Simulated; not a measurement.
## Run report: C2H3NO2, molecular dynamics (part 2 of 2)

The same run, continued: C2H3NO2, SMILES [C-]#[O+].NC=O; RKS PBE0-D4/def2-SVP.

Geometry of the input (Å):
```
C  0.5389  -0.1294  -2.8090
O  -0.1956  -0.4474  -3.5973
N  -0.0884  0.1606  1.7559
C  -0.0298  0.0341  0.4142
O  -0.9453  -0.3331  -0.2835
H  -0.9448  -0.0604  2.2357
H  0.7062  0.4711  2.2840
H  0.9590  0.3046  -0.0000
```

Log, continued
```
md step    79: t =    39.50 fs  T =    84.1 K  F+E_penalty+E_count = -7692.09613334 eV  E_kin = 0.065242 eV  conserved = -7692.03089177 eV  (25 SCF iters)
these checks for a lower state are left out or cut short: starts, cluster_reference, orbital_swaps, neighbouring_geometries, increment
940 factors; integrals over basis functions are off by at most 3.6e-4 eV
mean field -7692.01137855 eV, -282.6762043291 hartree, gradient 2.0e-5 eV, S^2 0.000000; 0 other end points of the search recorded, 0 dependent functions left out
the calculation of the forces begins
reference -7692.01139834 eV, -282.6762050566 hartree; 19, 19 occupied and 66, 66 virtual orbitals, 940 factors
940 factors; integrals over basis functions are off by at most 3.6e-4 eV
mean field evaluation 608: about -7691.9621 eV, gradient 1.1e0 eV
mean field -7692.01137855 eV, -282.6762043291 hartree, gradient 2.0e-5 eV, S^2 0.000000; 1 other end points of the search recorded, 0 dependent functions left out
the calculation of the forces begins
reference -7692.01139834 eV, -282.6762050566 hartree; 19, 19 occupied and 66, 66 virtual orbitals, 940 factors
md step    80: t =    40.00 fs  T =    86.1 K  F+E_penalty+E_count = -7692.09774684 eV  E_kin = 0.066793 eV  conserved = -7692.03095368 eV  (27 SCF iters)
```

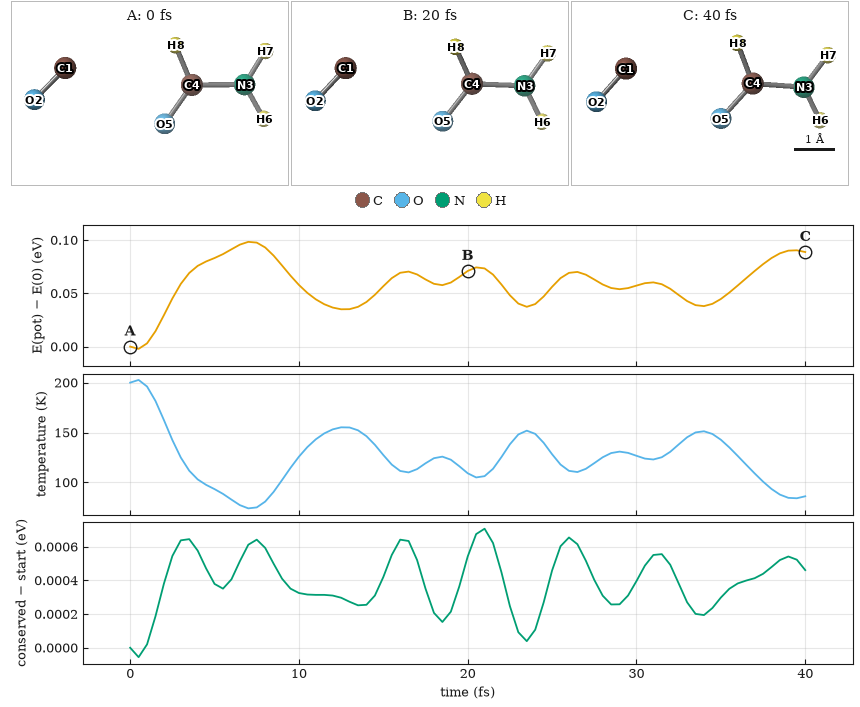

Figure 1. Frames of the molecular dynamics (ball-and-stick, seen on its broad side) above the curves, on which the letters mark them. The trajectory kept here has 81 frames over 40 fs. The temperature starts at 200 K, ranges from 74 to 203 K and averages 123 K over the second half. The potential energy ends 0.089 eV above its first value. The conserved quantity stays within 0.00076 eV. After an unweighted best fit of the last frame on the first, the root-mean-square displacement is 0.14 Å, and O5 has moved furthest (0.22 Å).

```
Total energy: -7692.09776663 eV, -282.6793790327 hartree
Atom 0 at     0.523269    -0.165315    -2.776922 Å, force     0.166340     0.074631     0.125207 eV/Å
Atom 1 at    -0.251801    -0.470796    -3.536835 Å, force    -0.140663    -0.059650    -0.123383 eV/Å
Atom 2 at    -0.149491     0.080325     1.754583 Å, force     0.405718     0.289287     1.327529 eV/Å
Atom 3 at    -0.022414     0.136438     0.420783 Å, force     0.726898    -0.661083    -0.874366 eV/Å
Atom 4 at    -0.824291    -0.278691    -0.376047 Å, force    -0.800643    -0.131867    -0.230901 eV/Å
Atom 5 at    -0.922995    -0.415479     2.216961 Å, force     0.373304     0.456560    -0.537879 eV/Å
Atom 6 at     0.583835     0.485442     2.346364 Å, force    -0.485286    -0.359866    -0.322214 eV/Å
Atom 7 at     0.976954     0.476889     0.022762 Å, force    -0.245668     0.391987     0.636007 eV/Å
Dipole moment:     0.294892     0.140653     0.798532 e Å
```

Trajectory as extended XYZ (Å, eV, eV/Å), 12 of the 81 frames kept, from step=0 to step=80
```
8
Properties=species:S:1:pos:R:3:forces:R:3 step=0 time_fs=0.0 energy=-7692.18653 temperature=200.0
C     0.5389   -0.1294   -2.8090    0.4063   0.1810   0.4837
O    -0.1956   -0.4474   -3.5973   -0.4259  -0.1839  -0.4516
N    -0.0884    0.1606    1.7559    0.0703   0.0075  -0.1371
C    -0.0298    0.0341    0.4142   -0.2567  -0.0754   0.0597
O    -0.9453   -0.3331   -0.2835   -0.0814  -0.0428  -0.1566
H    -0.9448   -0.0604    2.2357   -0.2627  -0.0680   0.1455
H     0.7062    0.4711    2.2840    0.2334   0.0945   0.1859
H     0.9590    0.3046    0.0000    0.3168   0.0870  -0.1294
8
Properties=species:S:1:pos:R:3:forces:R:3 step=7 time_fs=3.5 energy=-7692.11742 temperature=111.7
C     0.5406   -0.1316   -2.8039   -0.2112  -0.0890  -0.1914
O    -0.2026   -0.4503   -3.5945    0.1958   0.0849   0.2178
N    -0.0904    0.1491    1.7535   -0.7085   0.0654   0.7170
C    -0.0297    0.0619    0.4122    0.3890  -0.7635  -0.2920
O    -0.9415   -0.3373   -0.2905    0.8348   0.6240   0.1614
H    -0.9872   -0.0719    2.2209    0.8944   0.2159  -0.2933
H     0.7240    0.4448    2.2862   -0.3774  -0.0694  -0.0338
H     1.0405    0.3096    0.0746   -1.0169  -0.0683  -0.2858
8
Properties=species:S:1:pos:R:3:forces:R:3 step=15 time_fs=7.5 energy=-7692.08891 temperature=75.0
C     0.5402   -0.1352   -2.8002   -0.4270  -0.1793  -0.4177
O    -0.2089   -0.4528   -3.5894    0.4141   0.1757   0.4442
N    -0.0972    0.1372    1.7552    0.5414   0.4418  -0.6541
C    -0.0268    0.0841    0.4077   -0.5552  -1.4440   0.3736
O    -0.9301   -0.3366   -0.2972    0.8784   0.8541   0.1073
H    -0.9626   -0.0679    2.1895   -0.9391  -0.2651   0.6792
H     0.7056    0.4104    2.2924    0.1039   0.1400   0.2803
H     1.0173    0.3127    0.1114   -0.0165   0.2768  -0.8128
8
Properties=species:S:1:pos:R:3:forces:R:3 step=22 time_fs=11.0 energy=-7692.14217 temperature=143.2
C     0.5360   -0.1399   -2.8006    0.2068   0.0911   0.2445
O    -0.2117   -0.4538   -3.5820   -0.2167  -0.0919  -0.2186
N    -0.1013    0.1300    1.7539   -0.8403   0.1228   0.6525
C    -0.0285    0.0892    0.4069   -0.1960  -1.1092   0.4862
O    -0.9137   -0.3296   -0.3024   -0.0608   0.4350  -0.3242
H    -1.0005   -0.0837    2.2157    0.7956   0.1015  -0.3975
H     0.6905    0.3933    2.3235   -0.0347   0.0987  -0.0190
H     0.9812    0.3457    0.0526    0.3461   0.3520  -0.4240
8
Properties=species:S:1:pos:R:3:forces:R:3 step=29 time_fs=14.5 energy=-7692.13790 temperature=137.7
C     0.5335   -0.1439   -2.7990    0.4403   0.1936   0.4864
O    -0.2158   -0.4554   -3.5760   -0.4504  -0.1905  -0.4641
N    -0.1099    0.1245    1.7567    0.5934   0.3856   0.4302
C    -0.0308    0.0843    0.4101    1.4880   0.0526  -0.1983
O    -0.8978   -0.3196   -0.3099   -1.0192  -0.1785  -0.6431
H    -0.9805   -0.0959    2.2136   -0.2475  -0.1882  -0.0212
H     0.6715    0.3876    2.3520   -0.1752   0.0348  -0.3415
H     0.9701    0.4137   -0.0468   -0.6293  -0.1095   0.7517
8
Properties=species:S:1:pos:R:3:forces:R:3 step=36 time_fs=18.0 energy=-7692.12760 temperature=124.3
C     0.5346   -0.1463   -2.7934   -0.1784  -0.0539  -0.1441
O    -0.2226   -0.4582   -3.5727    0.1660   0.0618   0.1665
N    -0.1151    0.1216    1.7624    0.1616   0.0549  -0.4763
C    -0.0211    0.0791    0.4120    0.2800   0.3730  -0.1805
O    -0.8887   -0.3106   -0.3218   -0.9095  -0.4164  -0.3426
H    -0.9807   -0.1283    2.2060   -0.3645  -0.2386   0.0399
H     0.6438    0.3901    2.3520    0.5231   0.2591   0.2187
H     0.9062    0.4746   -0.0709    0.3217  -0.0400   0.7184
8
Properties=species:S:1:pos:R:3:forces:R:3 step=44 time_fs=22.0 energy=-7692.12825 temperature=125.4
C     0.5337   -0.1496   -2.7887   -0.4378  -0.1573  -0.4269
O    -0.2290   -0.4609   -3.5676    0.4320   0.1695   0.4429
N    -0.1193    0.1190    1.7663   -0.0224  -0.1611   0.1960
C    -0.0084    0.0769    0.4125   -1.3311   0.3357  -0.0513
O    -0.8855   -0.3037   -0.3380    0.2079  -0.2039   0.3444
H    -1.0054   -0.1894    2.1929    0.7415   0.1489  -0.2845
H     0.6558    0.4187    2.3626   -0.4780  -0.1411  -0.3317
H     0.8873    0.5434   -0.0085    0.8879   0.0094   0.1111
8
Properties=species:S:1:pos:R:3:forces:R:3 step=51 time_fs=25.5 energy=-7692.12226 temperature=117.9
C     0.5292   -0.1539   -2.7883    0.1902   0.0910   0.1695
O    -0.2318   -0.4621   -3.5602   -0.1816  -0.0775  -0.1688
N    -0.1228    0.1154    1.7693    0.5161  -0.0545  -1.3529
C    -0.0086    0.0792    0.4121   -0.1579   1.0513  -0.2043
O    -0.8817   -0.2994   -0.3499    0.9007   0.0443   0.6240
H    -0.9656   -0.2361    2.1593   -0.7504  -0.3567   0.6131
H     0.6317    0.4356    2.3474    0.1705   0.0764   0.2402
H     0.9601    0.5958    0.0681   -0.6875  -0.7744   0.0791
8
Properties=species:S:1:pos:R:3:forces:R:3 step=58 time_fs=29.0 energy=-7692.13265 temperature=130.9
C     0.5262   -0.1574   -2.7865    0.4890   0.2043   0.4446
O    -0.2356   -0.4638   -3.5538   -0.4706  -0.1911  -0.4506
N    -0.1243    0.1105    1.7635   -1.0084  -0.6848  -0.1343
C    -0.0115    0.0909    0.4105   -0.1989   0.5788   0.4026
O    -0.8717   -0.2949   -0.3575    0.8070   0.1074   0.3781
H    -0.9717   -0.3068    2.1753    0.6560   0.3711  -0.1128
H     0.6177    0.4577    2.3517    0.0209  -0.0350   0.0669
H     0.9739    0.5706    0.1467   -0.2951  -0.3506  -0.5946
8
Properties=species:S:1:pos:R:3:forces:R:3 step=65 time_fs=32.5 energy=-7692.13810 temperature=138.0
C     0.5272   -0.1592   -2.7811   -0.1010  -0.0346  -0.1451
O    -0.2424   -0.4666   -3.5502    0.1216   0.0467   0.1425
N    -0.1319    0.1011    1.7560    0.1239   0.0252   0.7010
C    -0.0169    0.1077    0.4125   -0.5534  -0.2947   0.5875
O    -0.8561   -0.2896   -0.3624    0.1815   0.0315  -0.0601
H    -0.9292   -0.3469    2.1897   -0.1235   0.0862   0.0275
H     0.6039    0.4742    2.3607   -0.3682  -0.2626  -0.3954
H     0.9628    0.5088    0.1590    0.7192   0.4023  -0.8579
8
Properties=species:S:1:pos:R:3:forces:R:3 step=73 time_fs=36.5 energy=-7692.12234 temperature=117.8
C     0.5271   -0.1617   -2.7767   -0.4322  -0.1651  -0.4646
O    -0.2490   -0.4695   -3.5447    0.4540   0.1772   0.4647
N    -0.1408    0.0899    1.7529   -0.3238  -0.0750   0.3591
C    -0.0260    0.1246    0.4198    1.3803  -0.2367  -0.6545
O    -0.8370   -0.2835   -0.3685   -0.5740  -0.0927  -0.3017
H    -0.9025   -0.3845    2.2114   -0.3816  -0.0043  -0.1172
H     0.5653    0.4713    2.3389    0.6813   0.2755   0.4057
H     1.0080    0.4795    0.0736   -0.8039   0.1210   0.3085
8
Properties=species:S:1:pos:R:3:forces:R:3 step=80 time_fs=40.0 energy=-7692.09775 temperature=86.1
C     0.5233   -0.1653   -2.7769    0.1663   0.0746   0.1252
O    -0.2518   -0.4708   -3.5368   -0.1407  -0.0597  -0.1234
N    -0.1495    0.0803    1.7546    0.4057   0.2893   1.3275
C    -0.0224    0.1364    0.4208    0.7269  -0.6611  -0.8744
O    -0.8243   -0.2787   -0.3760   -0.8006  -0.1319  -0.2309
H    -0.9230   -0.4155    2.2170    0.3733   0.4566  -0.5379
H     0.5838    0.4854    2.3464   -0.4853  -0.3599  -0.3222
H     0.9770    0.4769    0.0228   -0.2457   0.3920   0.6360
```

Key numbers

```json
{"quantity": "outcome", "value": "finished"}
{"quantity": "mean temperature over the second half", "value": "123 K"}
{"quantity": "trajectory", "value": "80 steps, 40 fs"}
{"quantity": "ensemble", "value": "nve"}
{"quantity": "temperature in the input", "value": "200 K"}
{"quantity": "time step", "value": "0.5 fs"}
{"quantity": "potential energy (last step)", "value": "−7692.0978 eV"}
{"quantity": "mean-field energy (last step)", "value": "−7692.0114 eV"}
{"quantity": "dispersion energy (last step)", "value": "−0.0864 eV"}
{"quantity": "SCF solution under orbital rotations (last step)", "value": "stable"}
{"quantity": "largest force (length of the vector) (last step)", "value": "1.418 eV/Å"}
{"quantity": "dipole moment (last step)", "value": "4.14 D"}
{"quantity": "wall time", "value": "64 s (CPU time 3.9 min)"}
{"quantity": "peak memory", "value": "0.46 GiB"}
```

Notes

So short a trajectory is not equilibrated.

Hardware used: 4 threads of Arm Neoverse V1. The host was shared with other jobs. The program was a development build.
